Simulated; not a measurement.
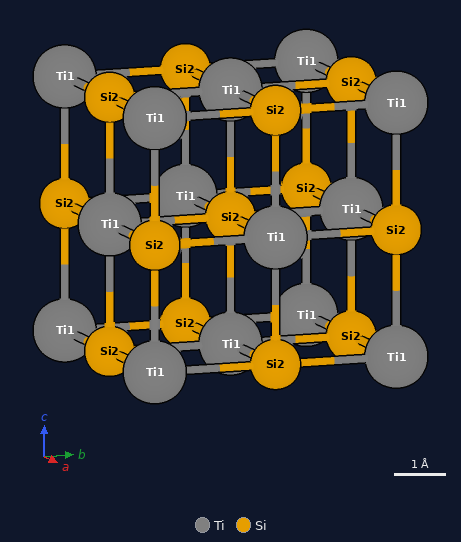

The structure as given in the input (ball-and-stick view of the cell 4 times as large as that of the calculation, set on its symmetry axes, seen slightly off an axis; atoms are numbered from 1 in the order of the input). An atom can appear more than once, as a periodic image.

TiSi: phonon calculation

The run: phonon calculation of TiSi (2 atoms in the cell). Method and program: DFT HSE06, scalar-relativistic, plane waves, PAW (unnamed code).

The run did not end well. It belongs to a series of runs on one base structure; here: zone-centre phonons and field response at this volume. Figures and captions count atoms from 1; the log counts them from 0 in places.

Input:
```yaml
crystal:
  lattice:
    - [0.0, 2.5314, 2.5314]
    - [2.5314, 0.0, 2.5314]
    - [2.5314, 2.5314, 0.0]
  atoms:
    - { symbol: Ti, position: [0.0, 0.0, 0.0] }
    - { symbol: Si, position: [0.5, 0.5, 0.5] }
basis:
  ecutwfc: 420
kpoints:
  mp_grid: { grid: [10, 10, 10] }
hamiltonian:
  xc: hse06
scf:
  occupations: { method: fermi_dirac, width: 0.15 }
output:
  eigenvalues: true
phonons:
  method: dfpt
  eigenvectors: true
```

Machine: 4 threads of Intel Xeon (Sapphire Rapids), 16 GiB of memory available, shared host.

Run as:
```bash
dft run input.yaml --threads 4 --pin off --max-ram 12288MiB --backend cpu --events-out ev --progress --plain --runs-dir out
```

Output:
```
band count auto-derived: 13 (N_el = 16.0; filled up to band 8; 12 by the electrons, moments and atoms)
Engine: dft, x86_64-unknown-linux-gnu
Pseudopotentials: kind: paw
Pseudopotential: Ti, paw, valence charge 12, recommended cutoff 420 eV (normal), Ti.paw
Pseudopotential: Si, paw, valence charge 4, recommended cutoff 420 eV (normal), Si.paw
Functional definition: HSE06
  parameter a = 0.25
  parameter omega = 0.11/bohr
  exchange = pbe_x - a*pbe_x_sr(omega) + a*exact_x_sr(omega)
  correlation = pbe_c
Crystal: 2 atoms, lattice volume = 32.442 Å³
Basis set: ecut = 420 eV, 609 PW (Γ), exchange–correlation on 48×48×48 points (8 copies of the dense FFT grid, shifted against one another)
Bands: 13, of which v1, the nominal top of the filled ones, is band 8 counted from 1 (7 counted from 0)
Symmetry: 48 space group operations
k-points: 47 of 1000
Non-local potential: Ti, projectors of the file, l = 0: 3, l = 1: 2, l = 2: 3, l = 3: 1
Non-local potential: Si, projectors of the file, l = 0: 2, l = 1: 2, l = 2: 2
PAW form: soft (Blöchl's): semilocal exchange-correlation on the pseudo side does not see the compensation charge
PAW frozen core: Ti, regenerated for the run's functional, and the local potential with it (the file was generated under x = pbe(κ = 0.804, μ = 0.2195149727645171), c = pbe(β = 0.06672455060314922))
PAW frozen core: Si, regenerated for the run's functional, and the local potential with it (the file was generated under x = pbe(κ = 0.804, μ = 0.2195149727645171), c = pbe(β = 0.06672455060314922))
PAW one-centre angular grid: Ti, 590 points (default); XC on 64 Gauss nodes
PAW one-centre angular grid: Si, 110 points (default); XC on 64 Gauss nodes
Initial density: superposition of atomic densities (neutral atoms: chi_scale 0, normalization atom), corrected by the library's trained network
Initial wavefunctions: pseudopotential atomic-orbital guess
Functional: x = pbe(κ = 0.804, μ = 0.2195149727645171), c = pbe(β = 0.06672455060314922), warm-up for x = pbe(κ = 0.804, μ = 0.2195149727645171) + 0.25 (exact − pbe) at short range (hse, ω = 0.20786987370883472 Å⁻¹), c = pbe(β = 0.06672455060314922); HSE06 as pw.x's `hse` composes it (authors' and Libxc's form: `xc: wpbeh`)
SCF iter   1: F=—  HF=-3136.378497 eV  |F-HF|=—  |Δ(HF+E_count)|=         —  Δρ=6.37e-3  dr2=1.20e-2  ethr=1.77e-3  ⟨swp⟩=5.6  Hψ=2546  notcnv=0
preconditioner: auto → none  [metal: Δε(μ)=0.075 eV  Ē_g=6.333 eV  σ=0.150 eV  W_gap=0.12  n_scr=8 (ndim 8)  ℏωp=18.4 eV  f_vac=0.000  D(μ)=0.70/eV (n_scr^D=0)  sad-step TF]
SCF iter   2: F=—  HF=-3136.378106 eV  |F-HF|=—  |Δ(HF+E_count)|=   3.92e-4  Δρ=4.32e-3  dr2=6.69e-3  ethr=7.47e-5  ⟨swp⟩=2.1  Hψ=1066  notcnv=0  defer=2
iter 3 solved again at ethr=1.69e-7 eV; its pass at ethr=4.18e-5 eV (dr2=2.70e-5 eV) is discarded
SCF iter   3: F=—  HF=-3136.377152 eV  |F-HF|=—  |Δ(HF+E_count)|=   9.53e-4  Δρ=3.72e-4  dr2=1.59e-5  ethr=1.69e-7  ⟨swp⟩=4.2  Hψ=2813  notcnv=0
eigensolver tolerance schedule: the retry pair's looser diagonalisation over-reported the residual by 0.70 of it (diagonalisation noise at 0.71 of the residual, at the tolerance the schedule requests for it); recorded, not acted on — ethr = c·dr2/N_el stays at c = 1.0e-1
SCF iter   4: F=—  HF=-3136.377158 eV  |F-HF|=—  |Δ(HF+E_count)|=   5.46e-6  Δρ=5.01e-5  dr2=1.20e-6  ethr=9.93e-8  ⟨swp⟩=3.0  Hψ=1146  notcnv=0
SCF iter   5: F=—  HF=-3136.377158 eV  |F-HF|=—  |Δ(HF+E_count)|=   5.05e-8  Δρ=9.09e-6  dr2=2.81e-8  ethr=7.52e-9  ⟨swp⟩=3.7  Hψ=1275  notcnv=0
SCF iter   6: F=—  HF=-3136.377158 eV  |F-HF|=—  |Δ(HF+E_count)|=   5.28e-9  Δρ=1.39e-6  dr2=4.13e-10  ethr=1.76e-10  ⟨swp⟩=4.3  Hψ=1407  notcnv=0
SCF iter   7: F=—  HF=-3136.377158 eV  |F-HF|=—  |Δ(HF+E_count)|=  3.63e-10  Δρ=1.70e-7  dr2=1.05e-11  ethr=2.58e-12  ⟨swp⟩=3.6  Hψ=1375  notcnv=0
SCF iter   8: F=-3136.377158 eV  HF=-3136.377158 eV  |F-HF|=9.09e-13  |Δ(HF+E_count)|=  5.64e-11  Δρ=3.54e-8  dr2=4.00e-13  ethr=1.00e-12  ⟨swp⟩=2.0  Hψ=1045  notcnv=0
SCF 1, on 13 bands, converged in 8 iterations: F = -3136.377158 eV; the run's SCF on all bands comes behind
  greatest PAW one-centre occupation: 0.999 electrons in one spin orbital (limit 2), on the Ti atom at site 0 (counted from 0), in its partial waves of l = 0
Initial density: handed on by an earlier stage of this run
Initial wavefunctions: those handed on with the density
Functional: x = pbe(κ = 0.804, μ = 0.2195149727645171) + 0.25 (exact − pbe) at short range (hse, ω = 0.20786987370883472 Å⁻¹), c = pbe(β = 0.06672455060314922); HSE06 as pw.x's `hse` composes it (authors' and Libxc's form: `xc: wpbeh`)
Exchange kernel: α = 0.2500, screened, ω = 0.2079 Å⁻¹, Wigner–Seitz truncation, v(0) = 1046.9322 eV·Å³, q-mesh 10×10×10, nearest image of the exchange supercell L = 35.80 Å, pair-density grid 15×15×15, without the augmentation charges, whose exchange is taken in its separable form by FFT convolution over the k-point mesh (sized by the pseudopotential files, 20×20×20 at the most), smooth part of the exact exchange by density-matrix convolution
Frozen-core exchange: fock
iter 1 solved again at ethr=1.53e-3 eV; its pass at ethr=1.00e-1 eV (dr2=2.46e-1 eV) is discarded
SCF iter   1: F=—  HF=-3136.356657 eV  |F-HF|=—  |Δ(HF+E_count)|=         —  Δρ=2.68e-2  dr2=3.46e-1  ethr=1.53e-3  ⟨swp⟩=4.1  Hψ=2918  notcnv=0
eigensolver tolerance schedule calibrated: the retry pair's looser diagonalisation under-reported the residual by θ = 0.22 (0.12/decade); ethr = c·dr2/N_el runs at the constant in force after the calibration composes with the one it found (an armed cap, an earlier calibration), c = 6.8e-2
preconditioner: auto → none  [metal: Δε(μ)=0.100 eV  Ē_g=7.811 eV  σ=0.150 eV  W_gap=0.17  n_scr=8 (ndim 8)  ℏωp=18.4 eV  f_vac=0.000  D(μ)=0.43/eV (n_scr^D=0)]
SCF iter   2: F=—  HF=-3136.349767 eV  |F-HF|=—  |Δ(HF+E_count)|=   6.89e-3  Δρ=2.72e-2  dr2=3.47e-1  ethr=1.34e-3  ⟨swp⟩=4.0  Hψ=2090  notcnv=0
SCF iter   3: F=—  HF=-3136.277539 eV  |F-HF|=—  |Δ(HF+E_count)|=   7.22e-2  Δρ=3.01e-3  dr2=4.93e-3  ethr=1.34e-3  ⟨swp⟩=4.0  Hψ=1619  notcnv=0
SCF iter   4: F=—  HF=-3136.294905 eV  |F-HF|=—  |Δ(HF+E_count)|=   1.74e-2  Δρ=1.97e-3  dr2=1.21e-3  ethr=6.06e-6  ⟨swp⟩=4.4  Hψ=1634  notcnv=0
SCF iter   5: F=—  HF=-3136.294673 eV  |F-HF|=—  |Δ(HF+E_count)|=   2.32e-4  Δρ=4.94e-4  dr2=3.50e-4  ethr=3.87e-6  ⟨swp⟩=3.0  Hψ=1164  notcnv=0
SCF iter   6: F=—  HF=-3136.295898 eV  |F-HF|=—  |Δ(HF+E_count)|=   1.22e-3  Δρ=7.30e-4  dr2=1.14e-4  ethr=1.28e-7  ⟨swp⟩=4.7  Hψ=1719  notcnv=0
SCF iter   7: F=—  HF=-3136.296010 eV  |F-HF|=—  |Δ(HF+E_count)|=   1.12e-4  Δρ=2.86e-4  dr2=2.66e-5  ethr=1.28e-7  ⟨swp⟩=3.6  Hψ=1243  notcnv=0
SCF iter   8: F=-3136.296025 eV  HF=-3136.296025 eV  |F-HF|=4.54e-7  |Δ(HF+E_count)|=   1.54e-5  Δρ=3.66e-5  dr2=6.29e-7  ethr=7.30e-8  ⟨swp⟩=4.1  Hψ=1439  notcnv=0
SCF 2, on 13 bands, stopped early in 8 iterations: F = -3136.296025 eV; the run's SCF on all bands comes behind
hybrid outer 1: dexx = +2.463e-2 eV, tail = 4.61e-5 eV
Exchange kernel: α = 0.2500, screened, ω = 0.2079 Å⁻¹, Wigner–Seitz truncation, v(0) = 1046.9322 eV·Å³, q-mesh 10×10×10, nearest image of the exchange supercell L = 35.80 Å, pair-density grid 15×15×15, without the augmentation charges, whose exchange is taken in its separable form by FFT convolution over the k-point mesh (sized by the pseudopotential files, 20×20×20 at the most), smooth part of the exact exchange by density-matrix convolution
Frozen-core exchange: fock
SCF iter   1: F=—  HF=-3136.295585 eV  |F-HF|=—  |Δ(HF+E_count)|=         —  Δρ=6.92e-5  dr2=7.65e-7  ethr=1.44e-6  ⟨swp⟩=4.3  Hψ=1772  notcnv=0
preconditioner: auto → none  [metal: Δε(μ)=0.124 eV  Ē_g=7.603 eV  σ=0.150 eV  W_gap=0.20  n_scr=8 (ndim 8)  ℏωp=18.4 eV  f_vac=0.000  D(μ)=0.42/eV (n_scr^D=0)]
SCF iter   2: F=—  HF=-3136.295586 eV  |F-HF|=—  |Δ(HF+E_count)|=   1.21e-6  Δρ=3.98e-5  dr2=4.95e-7  ethr=4.02e-9  ⟨swp⟩=4.0  Hψ=1476  notcnv=0
SCF iter   3: F=—  HF=-3136.295586 eV  |F-HF|=—  |Δ(HF+E_count)|=   6.80e-8  Δρ=3.30e-5  dr2=3.86e-7  ethr=3.01e-9  ⟨swp⟩=3.3  Hψ=1270  notcnv=0
iter 4 solved again at ethr=2.08e-10 eV; its pass at ethr=2.28e-9 eV (dr2=3.33e-8 eV) is discarded
SCF iter   4: F=—  HF=-3136.295586 eV  |F-HF|=—  |Δ(HF+E_count)|=   9.44e-8  Δρ=8.07e-6  dr2=2.93e-8  ethr=2.08e-10  ⟨swp⟩=2.9  Hψ=2188  notcnv=0
eigensolver tolerance schedule: the retry pair's looser diagonalisation over-reported the residual by 0.20 of it (diagonalisation noise at 0.23 of the residual, at the tolerance the schedule requests for it); recorded, not acted on — ethr = c·dr2/N_el stays at c = 1.0e-1
SCF iter   5: F=—  HF=-3136.295586 eV  |F-HF|=—  |Δ(HF+E_count)|=   6.89e-9  Δρ=1.87e-6  dr2=1.27e-9  ethr=1.73e-10  ⟨swp⟩=3.0  Hψ=1234  notcnv=0
SCF iter   6: F=-3136.295586 eV  HF=-3136.295586 eV  |F-HF|=5.46e-12  |Δ(HF+E_count)|=  1.41e-10  Δρ=2.68e-7  dr2=1.33e-11  ethr=7.62e-12  ⟨swp⟩=3.1  Hψ=1189  notcnv=0
SCF 3, on 13 bands, stopped early in 6 iterations: F = -3136.295586 eV; the run's SCF on all bands comes behind
hybrid outer 2: dexx = +1.067e-6 eV, tail = 1.77e-8 eV, Δε = 2.35e-3 eV (about 4.91e-5 eV left of the loop's levels)
Exchange kernel: α = 0.2500, screened, ω = 0.2079 Å⁻¹, Wigner–Seitz truncation, v(0) = 1046.9322 eV·Å³, q-mesh 10×10×10, nearest image of the exchange supercell L = 35.80 Å, pair-density grid 15×15×15, without the augmentation charges, whose exchange is taken in its separable form by FFT convolution over the k-point mesh (sized by the pseudopotential files, 20×20×20 at the most), smooth part of the exact exchange by density-matrix convolution
Frozen-core exchange: fock
SCF iter   1: F=—  HF=-3136.295586 eV  |F-HF|=—  |Δ(HF+E_count)|=         —  Δρ=2.94e-6  dr2=1.22e-9  ethr=5.52e-10  ⟨swp⟩=6.1  Hψ=1996  notcnv=0
preconditioner: auto → none  [metal: Δε(μ)=0.123 eV  Ē_g=7.603 eV  σ=0.150 eV  W_gap=0.20  n_scr=8 (ndim 8)  ℏωp=18.4 eV  f_vac=0.000  D(μ)=0.42/eV (n_scr^D=0)]
SCF iter   2: F=—  HF=-3136.295586 eV  |F-HF|=—  |Δ(HF+E_count)|=   1.58e-9  Δρ=2.25e-6  dr2=4.46e-10  ethr=5.41e-12  ⟨swp⟩=3.6  Hψ=1360  notcnv=0
SCF iter   3: F=—  HF=-3136.295586 eV  |F-HF|=—  |Δ(HF+E_count)|=  1.26e-10  Δρ=8.88e-7  dr2=2.12e-10  ethr=2.43e-12  ⟨swp⟩=3.6  Hψ=1390  notcnv=0
SCF iter   4: F=—  HF=-3136.295586 eV  |F-HF|=—  |Δ(HF+E_count)|=  5.96e-11  Δρ=2.20e-7  dr2=2.43e-11  ethr=1.29e-12  ⟨swp⟩=3.1  Hψ=1144  notcnv=0
SCF iter   5: F=-3136.295586 eV  HF=-3136.295586 eV  |F-HF|=0.00e0  |Δ(HF+E_count)|=  2.73e-12  Δρ=4.39e-8  dr2=2.79e-13  ethr=1.00e-12  ⟨swp⟩=2.0  Hψ=1028  notcnv=0
SCF 4, on 13 bands, converged in 5 iterations: F = -3136.295586 eV; the run's SCF on all bands comes behind
hybrid outer 3: dexx = +2.752e-9 eV, tail = 2.82e-11 eV, Δε = 1.47e-4 eV (about 3.92e-6 eV left of the loop's levels)
k-points: 102 of 1000 (irreducible under 8 space group operations, time reversal used)
Exchange kernel: α = 0.2500, screened, ω = 0.2079 Å⁻¹, Wigner–Seitz truncation, v(0) = 1046.9322 eV·Å³, q-mesh 10×10×10, nearest image of the exchange supercell L = 35.80 Å, pair-density grid 15×15×15, without the augmentation charges, whose exchange is taken in its separable form by FFT convolution over the k-point mesh (sized by the pseudopotential files, 20×20×20 at the most), smooth part of the exact exchange by density-matrix convolution
Frozen-core exchange: fock
iter 1 solved again at ethr=1.00e-12 eV; its pass at ethr=1.00e-1 eV (dr2=1.46e-12 eV) is discarded
SCF iter   1: F=—  HF=-3136.295586 eV  |F-HF|=—  |Δ(HF+E_count)|=         —  Δρ=7.79e-8  dr2=1.34e-12  ethr=1.00e-12  ⟨swp⟩=7.3  Hψ=5595  notcnv=0
SCF iter   2: F=-3136.295586 eV  HF=-3136.295586 eV  |F-HF|=1.36e-12  |Δ(HF+E_count)|=  9.09e-13  Δρ=5.04e-8  dr2=7.48e-13  ethr=1.00e-12  ⟨swp⟩=2.0  Hψ=2226  notcnv=0
SCF 5 converged in 2 iterations: F = -3136.295586 eV  dr2 = 7.48e-13
hybrid outer 1: dexx = +1.847e-13 eV, tail = 1.72e-12 eV
the response reads at least the filled bands of the reference SCF and the lowest empty band at each k-point, and that SCF's band table does not vouch for those bands. The notice of the band table in this run's record says why
Step failed. What follows is not a result of the run: it is the report of the last solve that finished, which converged after 2 SCF iterations.
Free energy (F): -3136.295586 eV
Frozen-core exchange: fock
Harris-Foulkes:  -3136.295586 eV  (|F-HF|=1.36e-12)
Internal energy: -3136.262472 eV  (E = F + TS)
E sigma→0 (E₀):  -3136.279029 eV
Entropy (-TS):   -0.033114 eV (-16.557 meV/atom)
Fermi energy:    11.473999 eV
--- Per-component energies (eV) ---
  E_band       = -193.018694
  E_kinetic    = 314.336529
  E_local      = -985.432350  (includes V_loc(G=0)·N_el)
  E_nonlocal   = 32.045761
  E_hartree    = 408.786614
  E_xc         = -124.973714
  E_vxc        = -137.299134  (∫ρ·V_xc dr)
  E_exx        = -45.102732  (= α·E_x^exact, valence–valence)
  E_paw        = -1543.695932  (= ΣΔE_a)
  E_vpaw       = -144.037417  (= ΣTr[D̂ρ^β])
  E_aug_tail   = 0.000119  (compensation charges beyond the density's cutoff)
  E_ewald      = -1191.995714
  E_core_change = -0.231054  (= ΣΔE_core)
  E_smearing   = -0.033114  (= −TS)
  E_closure    = 0.000001  (closes the sum)
  Σ components = -3136.295586   (vs F -3136.295586, Δ=0.00e0)
--- Band table (eV; the first three rows and the last of 102) ---
  k-point 0: bands = ["-50.2769", "-24.8972", "-24.8972", "-24.8972", "-0.4199", "11.5826", "11.5826", "11.7832", "11.7832", "11.7832", "15.0751", "15.0751", "15.0751"]
  k-point 1: bands = ["-50.2758", "-24.9099", "-24.8987", "-24.8987", "-0.2211", "11.1813", "11.1813", "11.2476", "11.9125", "11.9125", "14.8594", "15.6468", "15.6468"]
  k-point 2: bands = ["-50.2727", "-24.9433", "-24.9028", "-24.9028", "0.3613", "9.8594", "10.3894", "10.3894", "12.3582", "12.3582", "14.5665", "16.8233", "16.8233"]
  k-point 101: bands = ["-50.2603", "-24.9964", "-24.9729", "-24.9459", "3.4052", "7.4996", "8.1280", "9.0153", "13.6313", "13.8036", "14.3151", "14.5050", "15.0673"]
End of that report.
Error: DFPT under a hybrid functional: the response of the exchange operator is served at whole fillings of the lowest bands. Under its smearing this state has partly filled bands, or a band is empty under a filled one. Where the crystal has a gap, it is the smearing's tails that leave its bands partly filled: set `scf.occupations.method: fixed`, or, where the run writes its deformation potentials, narrow the smearing
```

Outcome:

- outcome: ended with an error
- space group (tolerance 0.01 Å): Fm-3m (225)
- wall time: 30 s (CPU time 1.8 min)
- peak memory: 4 GiB

Diagnosis:

The run ended with an error: “DFPT under a hybrid functional: the response of the exchange operator is served at whole fillings of the lowest bands. Under its smearing this state has partly filled bands, or a band is empty under a filled one …” Results for this metal are sensitive to the k-point mesh.
